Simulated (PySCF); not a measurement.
## Geometry relaxation, with input and output: C₂F₃N

C₂F₃N, SMILES [C-]#[N+]C(F)(F)F, computed with BP86/def2-SVP, RKS (PySCF 2.14.0).

The geometry comes from this level: GFN2-xTB symmetrised. Figures and captions count atoms from 1; the log counts them from 0 in places.

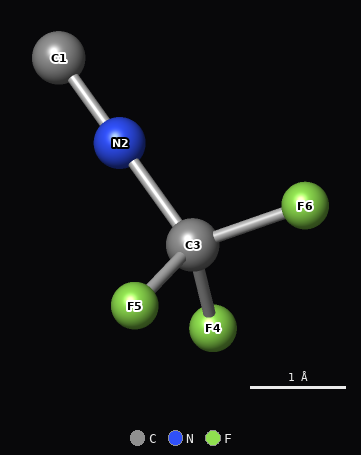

Fig. 1: The starting structure (ball-and-stick view, seen at an oblique angle; atoms are numbered from 1 in the order of the input). Bond lengths as drawn: C–F 1.33 Å and C–N 1.16 to 1.40 Å.

**Input file (input.py)**
```python
from pyscf import gto, dft, symm
from pyscf.hessian import thermo
from pyscf.geomopt.geometric_solver import kernel as optimise

system = gto.M(
    atom='mol.xyz',
    charge=0,
    max_memory=1860,
    verbose=3,
    spin=0,
    basis='def2-svp',
)

mf = dft.RKS(system, xc='bp86')
mf.conv_tol = 1e-10
mf.grids.level = 4
converged, mol_eq = optimise(mf, maxsteps=80)
print('converged:', converged)
print(mol_eq.tostring())

mf.reset(mol_eq)
system = mol_eq
mf.kernel()
energy = mf.e_tot
print('Final energy', energy)
hess = mf.Hessian().kernel()
modes = thermo.harmonic_analysis(system, hess)
thermo.dump_normal_mode(system, modes)
symm.geom.TOLERANCE = 1e-3  # for the symmetry number
th = thermo.thermo(mf, modes['freq_au'], 298.15, 101325)
thermo.dump_thermo(system, th)
```

**File mol.xyz**
```
6

C      0.920836    -1.884270     0.983752
N      0.457476    -0.937890     0.488852
C     -0.096314     0.197580    -0.103048
F     -1.224059    -0.101203    -0.744508
F      0.744490     0.735706    -0.983528
F     -0.378971     1.123279     0.810852
```

Run on 1 thread of Arm Neoverse V1, 24 GiB of memory available, shared host.

Command:
```bash
OMP_NUM_THREADS=1 python input.py
```

**Log**
```
#|     Arguments passed to driver run_optimizer():      |#
customengine              <pyscf.geomopt.geometric_solver.PySCFEngine object>
maxiter                   80
----------------------------------------------------------
Custom engine selected.
Bonds will be generated from interatomic distances less than 1.20 times sum of covalent radii
18 internal coordinates being used (instead of 18 Cartesians)
Internal coordinate system (atoms numbered from 1):
Distance 1-2
Distance 2-3
Distance 3-4
Distance 3-5
Distance 3-6
Angle 2-3-4
Angle 2-3-5
Angle 2-3-6
Angle 4-3-5
Angle 4-3-6
Angle 5-3-6
LinearAngleX 1-2-3
LinearAngleY 1-2-3
Translation-X 1-6
Translation-Y 1-6
Translation-Z 1-6
Rotation-A 1-6
Rotation-B 1-6
Rotation-C 1-6
<class 'geometric.internal.Distance'> : 5
<class 'geometric.internal.Angle'> : 6
<class 'geometric.internal.LinearAngle'> : 2
<class 'geometric.internal.TranslationX'> : 1
<class 'geometric.internal.TranslationY'> : 1
<class 'geometric.internal.TranslationZ'> : 1
<class 'geometric.internal.RotationA'> : 1
<class 'geometric.internal.RotationB'> : 1
<class 'geometric.internal.RotationC'> : 1
> ===== Optimization Info: ====
> Job type: Energy minimization
> Maximum number of optimization cycles: 80
> Initial / maximum trust radius (Angstrom): 0.100 / 0.300
> Convergence Criteria:
> Will converge when all 5 criteria are reached:
>  |Delta-E| < 1.00e-06
>  RMS-Grad  < 3.00e-04
>  Max-Grad  < 4.50e-04
>  RMS-Disp  < 1.20e-03
>  Max-Disp  < 1.80e-03
> === End Optimization Info ===

Geometry optimization cycle 1
Cartesian coordinates (Angstrom)
 Atom        New coordinates             dX        dY        dZ
   C   0.920836  -1.884270   0.983752    0.000000  0.000000  0.000000
   N   0.457476  -0.937890   0.488852    0.000000  0.000000  0.000000
   C  -0.096314   0.197580  -0.103048    0.000000  0.000000  0.000000
   F  -1.224059  -0.101203  -0.744508    0.000000  0.000000  0.000000
   F   0.744490   0.735706  -0.983528   -0.000000  0.000000  0.000000
   F  -0.378971   1.123279   0.810852    0.000000  0.000000  0.000000

WARN: Mole.unit (angstrom) is changed to Bohr

converged SCF energy = -430.105754004057
--------------- RKS_Scanner gradients ---------------
         x                y                z
0 C    -0.0234430050     0.0479285566    -0.0250410718
1 N     0.0180724255    -0.0371807630     0.0193468359
2 C     0.0062380159    -0.0121819321     0.0064843618
3 F     0.0101721596     0.0081108919     0.0046281004
4 F    -0.0118020832    -0.0011941812     0.0073084942
5 F     0.0007756684    -0.0054813921    -0.0127518207
----------------------------------------------
cycle 1: E = -430.105754004  dE = -430.106  norm(grad) = 0.079778
Step    0 : Gradient = 3.257e-02/5.894e-02 (rms/max) Energy = -430.1057540041
Hessian Eigenvalues: 5.00000e-02 5.00000e-02 5.00000e-02 ... 5.92290e-01 5.92511e-01 1.25111e+00

Geometry optimization cycle 2
Cartesian coordinates (Angstrom)
 Atom        New coordinates             dX        dY        dZ
   C   0.927675  -1.897062   0.990791    0.006839 -0.012792  0.007039
   N   0.454102  -0.930515   0.485377   -0.003374  0.007375 -0.003475
   C  -0.106314   0.216929  -0.113053   -0.010000  0.019349 -0.010005
   F  -1.239535  -0.118555  -0.750308   -0.015476 -0.017352 -0.005800
   F   0.765584   0.734058  -0.993200    0.021094 -0.001648 -0.009672
   F  -0.378891   1.128272   0.834358    0.000080  0.004993  0.023506
converged SCF energy = -430.108061401109
--------------- RKS_Scanner gradients ---------------
         x                y                z
0 C    -0.0019430278     0.0039953589    -0.0020741362
1 N    -0.0000295619     0.0000250443    -0.0000319087
2 C    -0.0008224593     0.0018804435    -0.0009483168
3 F    -0.0010312962    -0.0033648086     0.0000874023
4 F     0.0030114017    -0.0016760882    -0.0002924289
5 F     0.0008082429    -0.0008845490     0.0032401433
----------------------------------------------
cycle 2: E = -430.108061401  dE = -0.0023074  norm(grad) = 0.00808983
Step    1 : Displace = 2.083e-02/2.403e-02 (rms/max) Trust = 1.000e-01 (=) Grad = 3.303e-03/4.903e-03 (rms/max) E (change) = -430.1080614011 (-2.307e-03) Quality = 0.908
Hessian Eigenvalues: 4.99992e-02 5.00000e-02 5.00000e-02 ... 5.92410e-01 6.18681e-01 1.11660e+00

Geometry optimization cycle 3
Cartesian coordinates (Angstrom)
 Atom        New coordinates             dX        dY        dZ
   C   0.933969  -1.909278   0.997244    0.006295 -0.012216  0.006453
   N   0.458923  -0.939552   0.490432    0.004821 -0.009036  0.005055
   C  -0.104214   0.213040  -0.110598    0.002100 -0.003889  0.002455
   F  -1.238846  -0.106460  -0.752368    0.000689  0.012095 -0.002060
   F   0.756127   0.742484  -0.994163   -0.009457  0.008426 -0.000963
   F  -0.383003   1.134344   0.824675   -0.004112  0.006072 -0.009683
converged SCF energy = -430.108187606191
--------------- RKS_Scanner gradients ---------------
         x                y                z
0 C     0.0008263497    -0.0016646087     0.0008820806
1 N    -0.0000841897     0.0000656768    -0.0000703464
2 C     0.0008544311    -0.0015902521     0.0008630489
3 F    -0.0007730164     0.0008968187    -0.0006730845
4 F    -0.0002750539     0.0010833974    -0.0007431564
5 F    -0.0005453303     0.0011962776    -0.0002823875
----------------------------------------------
cycle 3: E = -430.108187606  dE = -0.000126205  norm(grad) = 0.00370362
Step    2 : Displace = 1.187e-02/1.527e-02 (rms/max) Trust = 1.414e-01 (+) Grad = 1.512e-03/2.057e-03 (rms/max) E (change) = -430.1081876062 (-1.262e-04) Quality = 0.633
Hessian Eigenvalues: 4.99902e-02 5.00000e-02 5.00000e-02 ... 5.92402e-01 5.96027e-01 1.13586e+00

Geometry optimization cycle 4
Cartesian coordinates (Angstrom)
 Atom        New coordinates             dX        dY        dZ
   C   0.932475  -1.905571   0.995433   -0.001494  0.003707 -0.001811
   N   0.457769  -0.936723   0.489201   -0.001154  0.002829 -0.001231
   C  -0.104885   0.214280  -0.110999   -0.000670  0.001240 -0.000402
   F  -1.238287  -0.109506  -0.751235    0.000559 -0.003046  0.001132
   F   0.757888   0.740466  -0.993033    0.001762 -0.002017  0.001130
   F  -0.382132   1.132250   0.826957    0.000872 -0.002094  0.002283
converged SCF energy = -430.108209656175
--------------- RKS_Scanner gradients ---------------
         x                y                z
0 C     0.0000347510    -0.0000515526     0.0000380210
1 N    -0.0001346874     0.0001909655    -0.0001312246
2 C     0.0002367877    -0.0003827789     0.0002194528
3 F    -0.0001729069    -0.0000038355    -0.0001032468
4 F     0.0000768848     0.0000844468    -0.0001280222
5 F    -0.0000401197     0.0001467697     0.0000819980
----------------------------------------------
cycle 4: E = -430.108209656  dE = -2.205e-05  norm(grad) = 0.000654038
Step    3 : Displace = 3.197e-03/4.364e-03 (rms/max) Trust = 1.414e-01 (=) Grad = 2.670e-04/5.007e-04 (rms/max) E (change) = -430.1082096562 (-2.205e-05) Quality = 1.035
Hessian Eigenvalues: 4.99105e-02 5.00000e-02 5.00000e-02 ... 5.92404e-01 5.94469e-01 1.13167e+00

Geometry optimization cycle 5
Cartesian coordinates (Angstrom)
 Atom        New coordinates             dX        dY        dZ
   C   0.932794  -1.905313   0.995472    0.000319  0.000258  0.000039
   N   0.457993  -0.936463   0.489417    0.000224  0.000260  0.000216
   C  -0.105059   0.214619  -0.110803   -0.000175  0.000340  0.000196
   F  -1.238154  -0.109625  -0.750957    0.000132 -0.000119  0.000278
   F   0.757681   0.740878  -0.992585   -0.000207  0.000412  0.000448
   F  -0.382470   1.132153   0.827296   -0.000338 -0.000097  0.000338
converged SCF energy = -430.108209888231
--------------- RKS_Scanner gradients ---------------
         x                y                z
0 C     0.0000112308    -0.0000080722     0.0000136036
1 N    -0.0000821685     0.0000948398    -0.0000771179
2 C     0.0001011635    -0.0001505966     0.0000886179
3 F    -0.0000578844    -0.0000081825    -0.0000300540
4 F     0.0000303017     0.0000128851    -0.0000452765
5 F    -0.0000019176     0.0000429991     0.0000271092
----------------------------------------------
cycle 5: E = -430.108209888  dE = -2.32056e-07  norm(grad) = 0.000269961
```

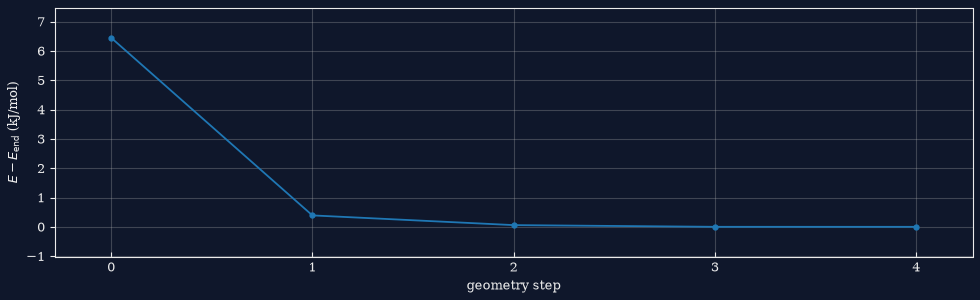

Fig. 2: Progress of the relaxation, step by step (steps are counted from 0).

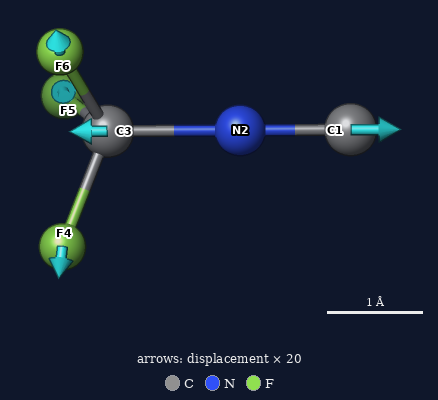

Fig. 3: The starting structure with the displacements as teal arrows, magnified 20 times (ball-and-stick view, seen at a tilt). The two geometries are laid on each other by the best rigid fit. Over 4 geometry steps the energy falls by 6.45 kJ/mol. Largest force component: 2.5 eV/Å at the start, 0.0077 eV/Å at the end. The atom that moves furthest after the best rigid fit is C1 (0.027 Å). Largest moves by element: C 0.027 Å, F 0.018 Å, N 0.001 Å. Among the contacts that change: C1–N2 1.164 → 1.192 Å, N2–C3 1.395 → 1.415 Å, C3–F4 1.331 → 1.341 Å. (Atoms are counted from 1 in the order of the input.)

```
Step    4 : Displace = 1.304e-04/2.239e-04 (rms/max) Trust = 2.000e-01 (+) Grad = 1.102e-04/2.019e-04 (rms/max) E (change) = -430.1082098882 (-2.321e-07) Quality = 1.226
Hessian Eigenvalues: 4.99105e-02 5.00000e-02 5.00000e-02 ... 5.92404e-01 5.94469e-01 1.13167e+00
Converged! =D

converged: True
C           0.93279396       -1.90531305        0.99547226
N           0.45799277       -0.93646270        0.48941728
C          -0.10505925        0.21461933       -0.11080346
F          -1.23815438       -0.10962503       -0.75095741
F           0.75768086        0.74087828       -0.99258500
F          -0.38246998        1.13215267        0.82729579
converged SCF energy = -430.108209888226
Final energy -430.10820988822576
Mode                                 0                   1                   2
Irrep
Freq [cm^-1]                      152.6847            153.4587            431.5050
Reduced mass [au]                  14.1122             14.1110             17.0785
Force const [Dyne/A]                0.1938              0.1958              1.8736
Char temp [K]                     219.6793            220.7929            620.8396
Normal mode                   x     y     z       x     y     z       x     y     z
       0   C                -0.13 -0.11 -0.10    0.13 -0.01 -0.15   -0.02 -0.01  0.01
       1   N                 0.08  0.07  0.06   -0.08  0.01  0.09    0.13  0.04 -0.05
       2   C                 0.03  0.02  0.02   -0.03  0.00  0.03    0.01  0.00 -0.00
       3   F                 0.04 -0.09  0.05   -0.01  0.02 -0.00   -0.04  0.09  0.05
       4   F                -0.01  0.03 -0.01    0.04 -0.08  0.04    0.06 -0.08 -0.01
       5   F                -0.02  0.06 -0.03   -0.04  0.06 -0.03   -0.11 -0.03 -0.01
Mode                                 3                   4                   5
Irrep
Freq [cm^-1]                      431.8802            540.2202            602.8031
Reduced mass [au]                  17.0697             15.1239             16.9166
Force const [Dyne/A]                1.8759              2.6005              3.6217
Char temp [K]                     621.3794            777.2566            867.2994
Normal mode                   x     y     z       x     y     z       x     y     z
       0   C                 0.00  0.01  0.02    0.06 -0.12  0.06    0.01  0.01  0.00
       1   N                -0.02 -0.08 -0.13    0.05 -0.11  0.06   -0.11 -0.06 -0.01
       2   C                -0.00 -0.01 -0.01    0.02 -0.03  0.02    0.07  0.04  0.01
       3   F                -0.05 -0.05  0.09    0.01  0.09 -0.01    0.09  0.01  0.09
       4   F                 0.07  0.04  0.08   -0.07  0.05 -0.00    0.02  0.02 -0.11
       5   F                -0.01  0.06 -0.08   -0.02  0.04 -0.08   -0.08 -0.01  0.03
Mode                                 6                   7                   8
Irrep
Freq [cm^-1]                      603.6099            816.3063           1172.5676
Reduced mass [au]                  16.9200             17.2192             12.6467
Force const [Dyne/A]                3.6321              6.7603             10.2448
Char temp [K]                     868.4603           1174.4830           1687.0637
Normal mode                   x     y     z       x     y     z       x     y     z
       0   C                -0.00  0.00  0.01   -0.04  0.08 -0.04   -0.02  0.05 -0.03
       1   N                 0.04 -0.04 -0.11   -0.03  0.05 -0.03   -0.01  0.02 -0.01
       2   C                -0.02  0.02  0.07    0.02 -0.05  0.02    0.10 -0.21  0.11
       3   F                 0.07 -0.01 -0.05    0.10  0.04  0.05   -0.04  0.01 -0.03
       4   F                -0.07 -0.08  0.02   -0.09 -0.03  0.07    0.01  0.03 -0.03
       5   F                -0.02  0.11  0.07    0.02 -0.07 -0.09   -0.02  0.04  0.02
Mode                                 9                  10                  11
Irrep
Freq [cm^-1]                     1206.5699           1206.6684           2140.6695
Reduced mass [au]                  13.0605             13.0614             13.0260
Force const [Dyne/A]               11.2025             11.2051             35.1690
Char temp [K]                    1735.9854           1736.1271           3079.9468
Normal mode                   x     y     z       x     y     z       x     y     z
       0   C                -0.00 -0.00 -0.00   -0.00  0.00  0.00    0.08 -0.16  0.08
       1   N                 0.01  0.01  0.01    0.01 -0.00 -0.02   -0.08  0.16 -0.08
       2   C                -0.18 -0.14 -0.11   -0.15  0.03  0.20    0.01 -0.02  0.01
       3   F                 0.07  0.02  0.04    0.02 -0.00 -0.01    0.00 -0.00  0.00
       4   F                 0.03  0.02 -0.01    0.05  0.02 -0.06   -0.00 -0.00  0.00
       5   F                 0.00  0.04  0.03    0.02 -0.04 -0.05    0.00 -0.00 -0.00
temperature 298.1500 [K]
pressure 101325.00 [Pa]
Rotational constants [GHz] 5.58253 3.15164 3.15162
Symmetry number 1
Zero-point energy (ZPE) 0.02155 [Eh]   56577.046 [J/mol]
                           tot       elec      trans        rot        vib
Entropy [J/mol/K]       311.617      0.000    165.544    109.469     36.605
Cv [J/mol/K]             71.251      0.000     12.472     12.472     46.308
Cp [J/mol/K]             79.566      0.000     20.786     12.472     46.308
Internal energy [J/mol]                      3718.434   3718.434  63071.167
Internal energy [Eh]   -430.08135  -430.10821
Enthalpy [J/mol]                             6197.391   3718.434  63071.167
Enthalpy [Eh]          -430.08041
Gibbs free energy [J/mol]                  -43159.416 -28919.718  52157.415
Gibbs free energy [Eh] -430.11580
```

**Trajectory as extended XYZ (Å, eV, eV/Å), 5 frames, from step=0 to step=4**
```
6
Properties=species:S:1:pos:R:3:forces:R:3 step=0 energy=-11703.77380
C     0.9208   -1.8843    0.9838    1.2055  -2.4646   1.2877
N     0.4575   -0.9379    0.4889   -0.9293   1.9119  -0.9949
C    -0.0963    0.1976   -0.1030   -0.3208   0.6264  -0.3334
F    -1.2241   -0.1012   -0.7445   -0.5231  -0.4171  -0.2380
F     0.7445    0.7357   -0.9835    0.6069   0.0614  -0.3758
F    -0.3790    1.1233    0.8109   -0.0399   0.2819   0.6557
6
Properties=species:S:1:pos:R:3:forces:R:3 step=1 energy=-11703.83659
C     0.9277   -1.8971    0.9908    0.0999  -0.2054   0.1067
N     0.4541   -0.9305    0.4854    0.0015  -0.0013   0.0016
C    -0.1063    0.2169   -0.1131    0.0423  -0.0967   0.0488
F    -1.2395   -0.1186   -0.7503    0.0530   0.1730  -0.0045
F     0.7656    0.7341   -0.9932   -0.1549   0.0862   0.0150
F    -0.3789    1.1283    0.8344   -0.0416   0.0455  -0.1666
6
Properties=species:S:1:pos:R:3:forces:R:3 step=2 energy=-11703.84002
C     0.9340   -1.9093    0.9972   -0.0425   0.0856  -0.0454
N     0.4589   -0.9396    0.4904    0.0043  -0.0034   0.0036
C    -0.1042    0.2130   -0.1106   -0.0439   0.0818  -0.0444
F    -1.2388   -0.1065   -0.7524    0.0398  -0.0461   0.0346
F     0.7561    0.7425   -0.9942    0.0141  -0.0557   0.0382
F    -0.3830    1.1343    0.8247    0.0280  -0.0615   0.0145
6
Properties=species:S:1:pos:R:3:forces:R:3 step=3 energy=-11703.84062
C     0.9325   -1.9056    0.9954   -0.0018   0.0027  -0.0020
N     0.4578   -0.9367    0.4892    0.0069  -0.0098   0.0067
C    -0.1049    0.2143   -0.1110   -0.0122   0.0197  -0.0113
F    -1.2383   -0.1095   -0.7512    0.0089   0.0002   0.0053
F     0.7579    0.7405   -0.9930   -0.0040  -0.0043   0.0066
F    -0.3821    1.1322    0.8270    0.0021  -0.0075  -0.0042
6
Properties=species:S:1:pos:R:3:forces:R:3 step=4 energy=-11703.84063
C     0.9328   -1.9053    0.9955   -0.0006   0.0004  -0.0007
N     0.4580   -0.9365    0.4894    0.0042  -0.0049   0.0040
C    -0.1051    0.2146   -0.1108   -0.0052   0.0077  -0.0046
F    -1.2382   -0.1096   -0.7510    0.0030   0.0004   0.0015
F     0.7577    0.7409   -0.9926   -0.0016  -0.0007   0.0023
F    -0.3825    1.1322    0.8273    0.0001  -0.0022  -0.0014
```

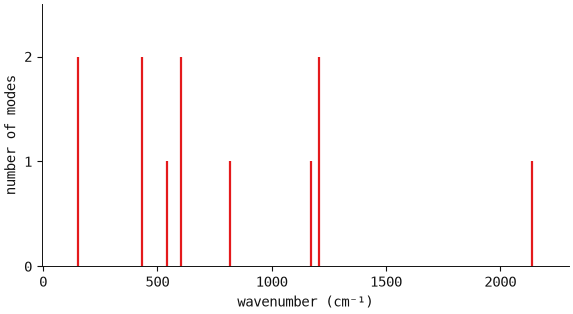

Fig. 4: Harmonic vibrational wavenumbers from the force constants; neighbouring modes closer than 9 cm⁻¹ are counted in one stick. 12 modes from 153 to 2141 cm⁻¹, none imaginary.

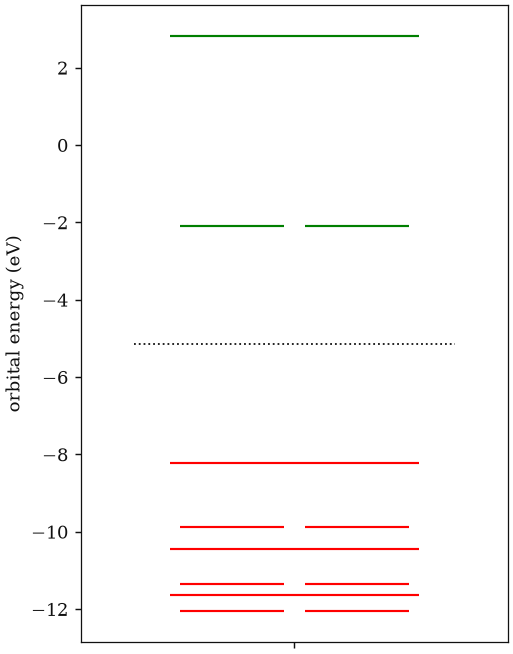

Fig. 5: Orbital energies near the frontier; the dotted line parts filled from empty levels, and levels within 0.02 eV of each other stand side by side. Highest filled −8.22 eV, lowest empty −2.08 eV, 6.14 eV apart.

**Summary**

- outcome: converged
- total energy: −430.108210 hartree
- basis functions: 84
- HOMO: −8.22 eV
- LUMO: −2.08 eV
- zero-point energy: 0.021549 hartree
- dipole moment: 1.24 D
- wavenumbers, lowest and highest: 153 and 2141 cm⁻¹
- wall time: 3.9 min
- peak memory: 1.2 GiB

**Remarks**

The record of the run, not the program, notes: symmetry number missed.
